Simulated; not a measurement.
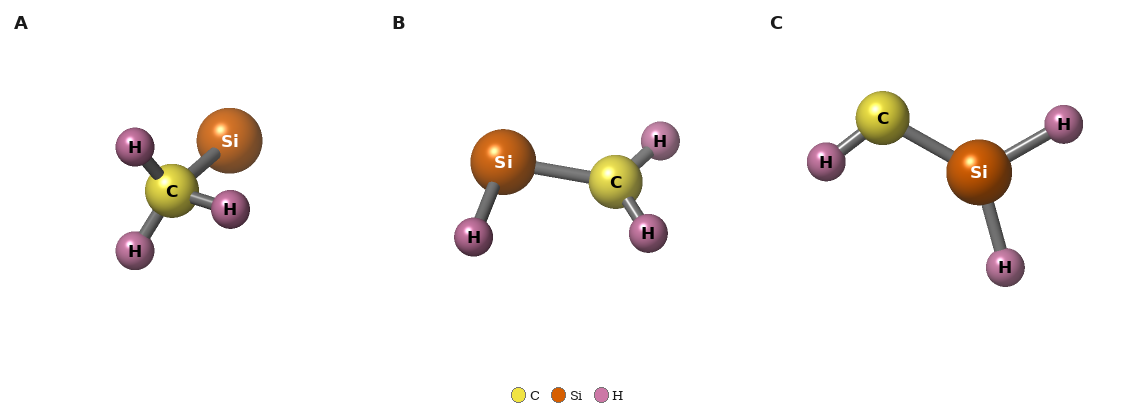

3 stationary structures of one formula. The species has charge −1 and is a spin singlet. Geometries: PBE0-D4/def2-TZVPD. Electronic energies: RHF-CCSD(T) (frozen core)/def2-TZVPPD, without zero-point energy. No frequency run is at hand to confirm each as a minimum.

**Which is lowest in energy, and by how much?**

B is lowest (Cs); A lies 33.8 kcal/mol above it, C lies 34.1 kcal/mol above it (Cs).

Run times: 3 timed runs behind this (CCSD(T)/def2-TZVPPD; inputs of 5 atoms) needed 6.5 to 24 s of wall time each, on 2 threads of Arm Neoverse V1. The hosts were shared, and the program was a development build.
